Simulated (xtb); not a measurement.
## C5H3AsO5W: frequency calculation (part 1 of 2)

- system: C5H3AsO5W (W(AsH3)(CO)5), SMILES [O+]#[C-]->[W](<-[AsH3])(<-[C-]#[O+])(<-[C-]#[O+])(<-[C-]#[O+])<-[C-]#[O+]
- method: GFN2-xTB (xtb 6.7.1)

The geometry was optimised with GFN2-xTB.

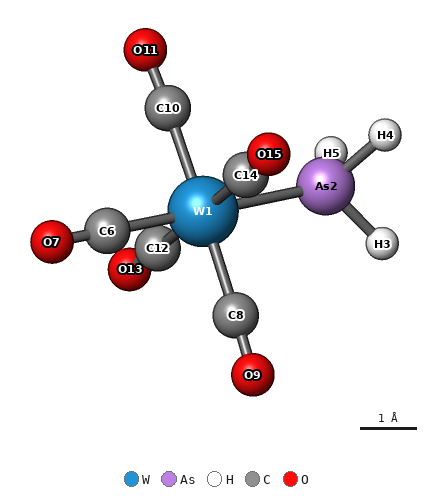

**Figure 1.** The input geometry (ball-and-stick view, seen at a tilt; atoms are numbered from 1 in the order of the input). Sticks mark near contacts. Bond lengths as drawn: As–H 1.49 Å, As–W 2.55 Å, C–O 1.14 Å and C–W 1.98 to 2.00 Å.

**Input file (mol.xyz)**
```
15
start
W     -0.034301    -0.002251    -0.479230
As     0.176519    -0.009062     2.057709
H      1.442674     0.206821     2.811189
H     -0.181044    -1.158206     2.934685
H     -0.548159     0.933360     2.954518
C     -0.210270     0.010451    -2.451100
O     -0.313499     0.018160    -3.587165
C      1.957443    -0.032080    -0.681755
O      3.087614    -0.044857    -0.824190
C     -2.031948     0.031103    -0.325859
O     -3.170417     0.052696    -0.288241
C     -0.006509     2.000999    -0.494668
O      0.001655     3.138930    -0.549362
C     -0.070669    -2.004155    -0.513232
O     -0.099121    -3.141897    -0.563299
```

**File detailed.inp**
```
$hess
   sccacc=0.05
$end
```

Run on 1 thread of Intel Xeon @ 2.70GHz, 189 GiB of memory available, shared host.

Launched with:
```bash
xtb mol.xyz --gfn2 -I detailed.inp --hess > mol.out
```

**The program's output**
```
* xtb version 6.7.1
   ID    Z sym.   atoms
    1   74 W      1
    2   33 As     2
    3    1 H      3-5
    4    6 C      6, 8, 10, 12, 14
    5    8 O      7, 9, 11, 13, 15

           -------------------------------------------------
          |                Calculation Setup                |
           -------------------------------------------------

          program call               : xtb mol.xyz --gfn2 -I detailed.inp --hess
          coordinate file            : mol.xyz
          omp threads                :                     1

           -------------------------------------------------
          |                 G F N 2 - x T B                 |
           -------------------------------------------------

      * Hamiltonian:
        H0-scaling (s, p, d)           1.850000    2.230000    2.230000
        zeta-weighting                 0.500000
      * Dispersion:
        s8                             2.700000
        a1                             0.520000
        a2                             5.000000
        s9                             5.000000
      * Repulsion:
        kExp                           1.500000    1.000000
        rExp                           1.000000
      * Coulomb:
        alpha                          2.000000
        third order                    shell-resolved
        anisotropic                    true
        a3                             3.000000
        a5                             4.000000
        cn-shift                       1.200000
        cn-exp                         4.000000
        max-rad                        5.000000

          ...................................................
          :                      SETUP                      :
          :.................................................:
          :  # basis functions                  63          :
          :  # atomic orbitals                  61          :
          :  # shells                           29          :
          :  # electrons                        64          :
          :  max. iterations                   250          :
          :  Hamiltonian                  GFN2-xTB          :
          :  restarted?                      false          :
          :  GBSA solvation                  false          :
          :  PC potential                    false          :
          :  electronic temp.          300.0000000     K    :
          :  accuracy                    1.0000000          :
          :  -> integral cutoff          0.2500000E+02      :
          :  -> integral neglect         0.1000000E-07      :
          :  -> SCF convergence          0.1000000E-05 Eh   :
          :  -> wf. convergence          0.1000000E-03 e    :
          :  Broyden damping             0.4000000          :
          :  net charge                          0          :
          :  unpaired electrons                  0          :
          ...................................................

 iter      E             dE          RMSdq      gap      omega  full diag
   1    -28.2728479 -0.282728E+02  0.187E+01    6.49       0.0  T
   2    -22.8959496  0.537690E+01  0.346E+01    0.52       1.0  T
   3    -32.3134775 -0.941753E+01  0.195E+01    0.69       1.0  T
   4    -35.6495419 -0.333606E+01  0.159E+01    1.58       1.0  T
   5    -37.1632804 -0.151374E+01  0.676E+00    3.71       1.0  T
   6    -36.7209766  0.442304E+00  0.722E+00    4.20       1.0  T
   7    -37.8157809 -0.109480E+01  0.162E+00    2.86       1.0  T
   8    -37.8247346 -0.895375E-02  0.114E+00    2.51       1.0  T
   9    -37.8236842  0.105042E-02  0.809E-01    2.51       1.0  T
  10    -37.8281097 -0.442551E-02  0.661E-01    2.54       1.0  T
  11    -37.8324909 -0.438121E-02  0.458E-01    2.59       1.0  T
  12    -37.8384435 -0.595257E-02  0.165E-01    2.70       1.0  T
  13    -37.8385846 -0.141131E-03  0.135E-01    2.72       1.0  T
  14    -37.8384659  0.118754E-03  0.103E-01    2.75       1.0  T
  15    -37.8385871 -0.121183E-03  0.412E-02    2.75       1.0  T
  16    -37.8386162 -0.291208E-04  0.231E-02    2.74       1.1  T
  17    -37.8386232 -0.704939E-05  0.141E-02    2.74       1.8  T
  18    -37.8386268 -0.360685E-05  0.717E-03    2.74       3.6  T
  19    -37.8386272 -0.364438E-06  0.544E-03    2.74       4.7  T
  20    -37.8386270  0.195957E-06  0.350E-03    2.74       7.4  T
  21    -37.8386273 -0.271825E-06  0.137E-03    2.74      18.8  T
  22    -37.8386273 -0.597217E-08  0.375E-04    2.74      68.8  T
  23    -37.8386273 -0.234780E-08  0.240E-04    2.74     107.7  T

   *** convergence criteria satisfied after 23 iterations ***

         #    Occupation            Energy/Eh            Energy/eV
      -------------------------------------------------------------
         1        2.0000           -0.7842453             -21.3404
       ...           ...                  ...                  ...
        26        2.0000           -0.4828164             -13.1381
        27        2.0000           -0.4790064             -13.0344
        28        2.0000           -0.4789766             -13.0336
        29        2.0000           -0.4590532             -12.4915
        30        2.0000           -0.3838571             -10.4453
        31        2.0000           -0.3816350             -10.3848
        32        2.0000           -0.3816051             -10.3840 (HOMO)
        33                         -0.2809636              -7.6454 (LUMO)
        34                         -0.2779786              -7.5642
        35                         -0.2779376              -7.5631
        36                         -0.2750857              -7.4855
        37                         -0.2606387              -7.0923
       ...                                ...                  ...
        61                          2.1007450              57.1642
      -------------------------------------------------------------
                  HL-Gap            0.1006416 Eh            2.7386 eV
             Fermi-level           -0.3312844 Eh           -9.0147 eV

 SCC (total)                   0 d,  0 h,  0 min,  0.030 sec
 SCC setup                      ...        0 min,  0.000 sec (  0.457%)
 Dispersion                     ...        0 min,  0.000 sec (  0.584%)
 classical contributions        ...        0 min,  0.000 sec (  0.100%)
 integral evaluation            ...        0 min,  0.005 sec ( 17.329%)
 iterations                     ...        0 min,  0.018 sec ( 59.444%)
 molecular gradient             ...        0 min,  0.006 sec ( 21.596%)
 printout                       ...        0 min,  0.000 sec (  0.447%)

         :::::::::::::::::::::::::::::::::::::::::::::::::::::
         ::                     SUMMARY                     ::
         :::::::::::::::::::::::::::::::::::::::::::::::::::::
         :: total energy             -37.422038684499 Eh    ::
         :: gradient norm              0.000150496266 Eh/a0 ::
         :: HOMO-LUMO gap              2.738596115494 eV    ::
         ::.................................................::
         :: SCC energy               -37.838489974173 Eh    ::
         :: -> isotropic ES            0.030338770033 Eh    ::
         :: -> anisotropic ES          0.003096928872 Eh    ::
         :: -> anisotropic XC          0.006899859077 Eh    ::
         :: -> dispersion             -0.018899111584 Eh    ::
         :: repulsion energy           0.416451289673 Eh    ::
         :: add. restraining           0.000000000000 Eh    ::
         :: total charge               0.000000000000 e     ::
         :::::::::::::::::::::::::::::::::::::::::::::::::::::

           -------------------------------------------------
          |                Numerical Hessian                |
           -------------------------------------------------
step length          :   0.00500
SCC accuracy         :   0.05000
Hessian scale factor :   1.00000
frozen atoms in %    :   0.00000    0
RMS gradient         :   0.00015
estimated CPU  time      0.03 min

writing file <hessian>.

 projected vibrational frequencies (cm⁻¹)
eigval :       -0.00    -0.00    -0.00    -0.00     0.00     0.00
eigval :       13.03    48.21    48.48    49.04    53.18    55.17
eigval :       55.47    56.62    65.62    66.06   161.03   252.38
eigval :      279.94   280.44   328.61   329.04   383.97   432.64
eigval :      435.29   435.35   438.79   454.97   455.11   478.43
eigval :      486.02   518.77   518.87   548.16   955.87  1023.12
eigval :     1025.12  1987.19  1987.31  2019.49  2083.29  2084.12
eigval :     2085.02  2085.20  2141.52
           -------------------------------------------------
          |                Property Printout                |
           -------------------------------------------------

    * Orbital Energies and Occupations

         #    Occupation            Energy/Eh            Energy/eV
      -------------------------------------------------------------
         1        2.0000           -0.7842454             -21.3404
       ...           ...                  ...                  ...
        20        2.0000           -0.5924001             -16.1200
        21        2.0000           -0.5923965             -16.1199
        22        2.0000           -0.5737627             -15.6129
        23        2.0000           -0.4940976             -13.4451
        24        2.0000           -0.4940704             -13.4443
        25        2.0000           -0.4845904             -13.1864
        26        2.0000           -0.4828153             -13.1381
        27        2.0000           -0.4790062             -13.0344
        28        2.0000           -0.4789765             -13.0336
        29        2.0000           -0.4590524             -12.4915
        30        2.0000           -0.3838555             -10.4452
        31        2.0000           -0.3816331             -10.3848
        32        2.0000           -0.3816032             -10.3840 (HOMO)
        33                         -0.2809639              -7.6454 (LUMO)
        34                         -0.2779790              -7.5642
        35                         -0.2779380              -7.5631
        36                         -0.2750861              -7.4855
        37                         -0.2606385              -7.0923
        38                         -0.2605608              -7.0902
        39                         -0.2537870              -6.9059
        40                         -0.2071359              -5.6365
        41                         -0.2053876              -5.5889
        42                         -0.1706366              -4.6433
        43                         -0.1653237              -4.4987
       ...                                ...                  ...
        61                          2.1007494              57.1643
      -------------------------------------------------------------
                  HL-Gap            0.1006393 Eh            2.7385 eV
             Fermi-level           -0.3312836 Eh           -9.0147 eV

     #   Z          covCN         q      C6AA      α(0)
     1  74 W        5.690    -0.397   621.988    55.006
     2  33 As       3.860     0.100   211.315    26.638
     3   1 H        0.973     0.029     2.593     2.516
     4   1 H        0.973     0.029     2.596     2.518
     5   1 H        0.973     0.028     2.602     2.521
     6   6 C        1.805     0.191    26.637     8.340
     7   8 O        0.858    -0.135    17.042     5.535
     8   6 C        1.805     0.178    26.929     8.386
     9   8 O        0.858    -0.138    17.094     5.543
    10   6 C        1.805     0.178    26.932     8.386
    11   8 O        0.858    -0.139    17.102     5.545
    12   6 C        1.805     0.178    26.933     8.386
    13   8 O        0.858    -0.139    17.101     5.544
    14   6 C        1.805     0.178    26.930     8.386
    15   8 O        0.858    -0.139    17.095     5.543

 Mol. C6AA /au·bohr⁶  :       8090.655688
 Mol. C8AA /au·bohr⁸  :     471509.879950
 Mol. α(0) /au        :        158.793780

Wiberg/Mayer (AO) data.
largest (>0.10) Wiberg bond orders for each atom
```
